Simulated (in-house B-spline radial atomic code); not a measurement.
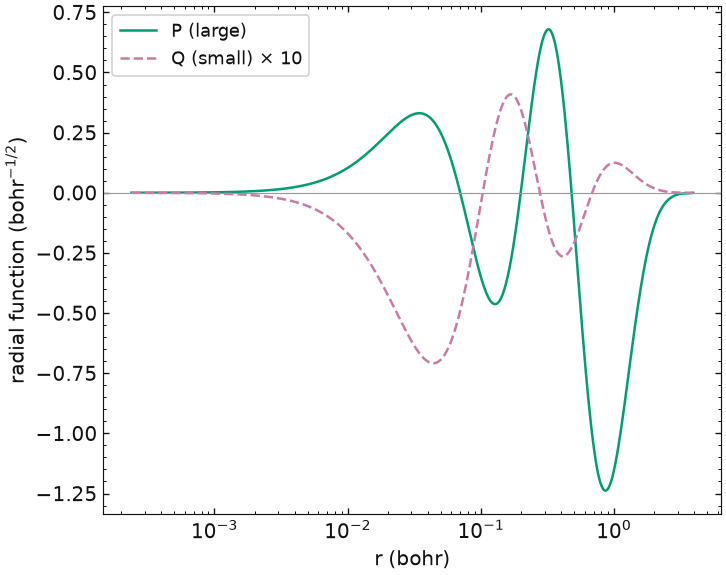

Po⁷⁺ (Z = 84, 77 electrons); electrons: [Xe] 4f14 5d9 (open shells shared over both j by 2j + 1). All numbers are computed, not measured: Dirac-Hartree-Fock, average of configuration, Fermi nucleus, basis-set limit (an in-house B-spline radial code).

The plot shows the large and small radial components of the 5p3/2 spinor.

Read the plot.

Answer. The spinor has κ = −2: the large component has l = 1 and 3 radial nodes (r = 0.0699, 0.199 and 0.479 bohr), the small one has l = 2. The small component carries 0.059 % of the norm; ⟨r⟩ = 0.936 bohr and the eigenvalue is −206.8 eV.

Run time: a run of the calculation behind this needed 1.3 s of wall time on one thread (processor not recorded).
